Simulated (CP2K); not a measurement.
**BH2O (SMILES [BH]O): PM3**

What is the energy change on altering one bond length of BH2O at PM3? 

Program for the calculation: CP2K 2026.2.

5 further runs of the same task are left out: 5 set aside as unsound or not needed.

**1. The structure to begin with**

The species is BH2O (4 atoms), meant as a doublet with charge 0. As SMILES, `[BH]O`. The coordinates come from a PBE0-D4/def2-TZVP relaxation.

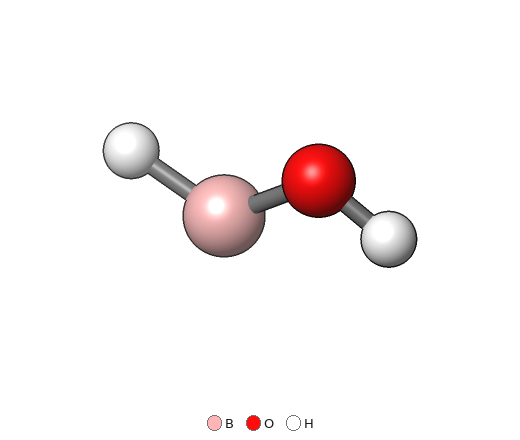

Viewed from a chosen angle; boron pink, oxygen red, hydrogen white.

**2. Energy and forces at PM3**

cp2k_ase.py

```python
import numpy as np
from ase import Atoms
from ase.calculators.cp2k import CP2K

atoms = Atoms(['B', 'O', 'H', 'H'],
              positions=[(-0.006100, -0.485500, 0.388300),
                         (0.119700, 0.544500, -0.448600),
                         (-1.064200, -1.032400, 0.540300),
                         (1.006100, 0.913200, -0.500300)])
atoms.set_cell([18.1, 17.9, 17.0])
atoms.center()
cp2k_input = """
&FORCE_EVAL
    METHOD QUICKSTEP
    &DFT
        MULTIPLICITY 2
        SPIN_POLARIZED T
        &QS
            METHOD PM3
            EPS_DEFAULT 1.0E-10
            &SE
                &COULOMB
                    CUTOFF [angstrom] 50
                    RC_RANGE [angstrom] 0
                &END COULOMB
                &EXCHANGE
                    CUTOFF [angstrom] 50
                    RC_RANGE [angstrom] 0
                &END EXCHANGE
            &END SE
        &END QS
        &POISSON
            PERIODIC NONE
            POISSON_SOLVER ANALYTIC
        &END POISSON
        &SCF
            SCF_GUESS ATOMIC
            EPS_SCF 1.0E-07
            MAX_SCF 50
            &OT
                MINIMIZER DIIS
                PRECONDITIONER FULL_ALL
            &END OT
            &OUTER_SCF
                EPS_SCF 1.0E-07
                MAX_SCF 5
            &END OUTER_SCF
        &END SCF
        &PRINT
            &MOMENTS
                PERIODIC F
                REFERENCE COM
                MAX_MOMENT 1
            &END MOMENTS
            &MO_CUBES
                NLUMO 3
                NHOMO -1
                WRITE_CUBE F
            &END MO_CUBES
            &HIRSHFELD OFF
            &END HIRSHFELD
        &END PRINT
    &END DFT
    # atoms, cell and kinds
    &SUBSYS
    &END SUBSYS
&END FORCE_EVAL
"""
calculator = CP2K(command="cp2k.psmp -s", label="molecule", inp=cp2k_input, basis_set=None, basis_set_file=None, potential_file=None, pseudo_potential=None, xc=None, cutoff=None, max_scf=None, charge=None, uks=False,
            force_eval_method=None, print_level="LOW", poisson_solver=None, stress_tensor=False)
atoms.calc = calculator
e = atoms.get_potential_energy()
f = atoms.get_forces()
print(f"energy = {e:.6f} eV")
print("forces (eV/angstrom):")
for s, v in zip(atoms.get_chemical_symbols(), f):
    print(f"{s:2s} {v[0]:10.5f} {v[1]:10.5f} {v[2]:10.5f}")
```

Started as:

```
$ OMP_NUM_THREADS=1 python cp2k_ase.py
```

Log:

```text
energy = -381.777093 eV
forces (eV/angstrom):
B    -0.09335    0.85022   -0.74930
O     0.35087   -0.15161    0.23193
H     0.35650   -0.01633    0.11916
H    -0.61402   -0.68228    0.39820
```

molecule.out, shortened:

```text
CP2K| version string:                                       CP2K version 2026.2
[...]
 GLOBAL| Method name                                                        CP2K
[...]
 GLOBAL| Run type                                                   ENERGY_FORCE
[...]
 *** WARNING in qs_kind_types.F:2264 :: Information provided in the input ***
 *** file regarding BASIS for KIND <B> will be ignored!                   ***
 *** WARNING in qs_kind_types.F:2264 :: Information provided in the input ***
 *** file regarding BASIS for KIND <O> will be ignored!                   ***
 *** WARNING in qs_kind_types.F:2264 :: Information provided in the input ***
 *** file regarding BASIS for KIND <H> will be ignored!                   ***
[...]
  *** SCF run converged in    46 steps ***
[...]
 SE_DIPOLE| Moment [Debye]         -1.67122554      -0.16937940      -0.34885785
 SE_DIPOLE| Derivative [a.u.]       0.00000000       0.00000000       0.00000000
 *** WARNING in qs_scf_post_se.F:140 :: Printing of MO cube files not ***
 *** implemented for Semi-Empirical method.                           ***
 ENERGY| Total FORCE_EVAL ( QS ) energy [hartree]            -14.030050621283150
[...]
```

It took 3.3 s on 1 thread of Intel Xeon Platinum 8488C (Sapphire Rapids), shared host; peak memory 0.19 GiB.

**3. The distorted shape, same level**

cp2k_ase.py

```python
import numpy as np
from ase import Atoms
from ase.calculators.cp2k import CP2K

atoms = Atoms(['B', 'O', 'H', 'H'],
              positions=[(0.205529, -0.376115, 0.357899),
                         (0.331329, 0.653885, -0.479001),
                         (-1.064200, -1.032400, 0.540300),
                         (1.217729, 1.022585, -0.530701)])
atoms.set_cell([18.3, 18.1, 17.1])
atoms.center()
template = """
&FORCE_EVAL
   METHOD Quickstep
   &DFT
      CHARGE 0
      MULTIPLICITY 2
      UKS T
      &QS
         METHOD PM3
         EPS_DEFAULT 1.0E-10
         &SE
            &COULOMB
               CUTOFF [angstrom] 50
               RC_RANGE [angstrom] 0
            &END COULOMB
            &EXCHANGE
               CUTOFF [angstrom] 50
               RC_RANGE [angstrom] 0
            &END EXCHANGE
         &END SE
      &END QS
      &POISSON
         PERIODIC NONE
         POISSON_SOLVER ANALYTIC
      &END POISSON
      &SCF
         SCF_GUESS ATOMIC
         EPS_SCF 1.0E-07
         MAX_SCF 50
         &OT ON
            MINIMIZER DIIS
            PRECONDITIONER FULL_ALL
         &END OT
         &OUTER_SCF
            EPS_SCF 1.0E-07
            MAX_SCF 5
         &END OUTER_SCF
      &END SCF
      &PRINT
         &MOMENTS
            PERIODIC F
            REFERENCE COM
            MAX_MOMENT 1
         &END MOMENTS
         &MO_CUBES
            NLUMO 3
            NHOMO -1
            WRITE_CUBE F
         &END MO_CUBES
         &HIRSHFELD OFF
         &END HIRSHFELD
      &END PRINT
   &END DFT
   &SUBSYS
   &END SUBSYS
&END FORCE_EVAL
"""
cp2k = CP2K(command="cp2k.psmp -s", label="molecule", inp=template, basis_set=None, basis_set_file=None, potential_file=None, pseudo_potential=None, xc=None, cutoff=None, max_scf=None, charge=None, uks=False,
            force_eval_method=None, print_level="LOW", poisson_solver=None, stress_tensor=False)
atoms.calc = cp2k
e = atoms.get_potential_energy()
f = atoms.get_forces()
print(f"energy = {e:.6f} eV")
print("forces (eV/angstrom):")
for s, v in zip(atoms.get_chemical_symbols(), f):
    print(f"{s:2s} {v[0]:10.5f} {v[1]:10.5f} {v[2]:10.5f}")
```

Started as:

```
$ OMP_NUM_THREADS=1 python cp2k_ase.py
```

Log:

```text
energy = -381.321140 eV
forces (eV/angstrom):
B    -2.33310   -0.44181   -0.31346
O     0.32129   -0.16944    0.23833
H     2.65391    1.27361   -0.29787
H    -0.64210   -0.66236    0.37301
```

molecule.out, shortened:

```text
CP2K| version string:                                       CP2K version 2026.2
[...]
 GLOBAL| Method name                                                        CP2K
[...]
 GLOBAL| Run type                                                   ENERGY_FORCE
[...]
 *** WARNING in qs_kind_types.F:2264 :: Information provided in the input ***
 *** file regarding BASIS for KIND <B> will be ignored!                   ***
 *** WARNING in qs_kind_types.F:2264 :: Information provided in the input ***
 *** file regarding BASIS for KIND <O> will be ignored!                   ***
 *** WARNING in qs_kind_types.F:2264 :: Information provided in the input ***
 *** file regarding BASIS for KIND <H> will be ignored!                   ***
[...]
  *** SCF run converged in    44 steps ***
[...]
 SE_DIPOLE| Moment [Debye]         -1.90143705      -0.29081215      -0.31369802
 SE_DIPOLE| Derivative [a.u.]       0.00000000       0.00000000       0.00000000
 *** WARNING in qs_scf_post_se.F:140 :: Printing of MO cube files not ***
 *** implemented for Semi-Empirical method.                           ***
 ENERGY| Total FORCE_EVAL ( QS ) energy [hartree]            -14.013294640925800
[...]
```

Wall time 2.8 s (1 thread of Intel Xeon Platinum 8488C (Sapphire Rapids), shared host); peak memory 0.18 GiB.

**4. Summary of results**

Level: PM3.

| quantity | value |
| --- | --- |
| first shape: total energy | -14.03005 Eh |
| first shape: dipole moment | 1.72 D |
| first shape: heat of formation | -27.5 kcal/mol |
| distorted shape: total energy | -14.01329 Eh |
| distorted shape: dipole moment | 1.95 D |
| distorted shape: heat of formation | -17.0 kcal/mol |
| energy change with the B1–H3 bond stretched from 1.201 to 1.441 Å | 0.456 eV |

With the B1–H3 bond stretched from 1.201 to 1.441 Å the energy rises by 0.46 eV (44.0 kJ/mol). The first shape isn't relaxed at this level, so the change isn't measured from a minimum.
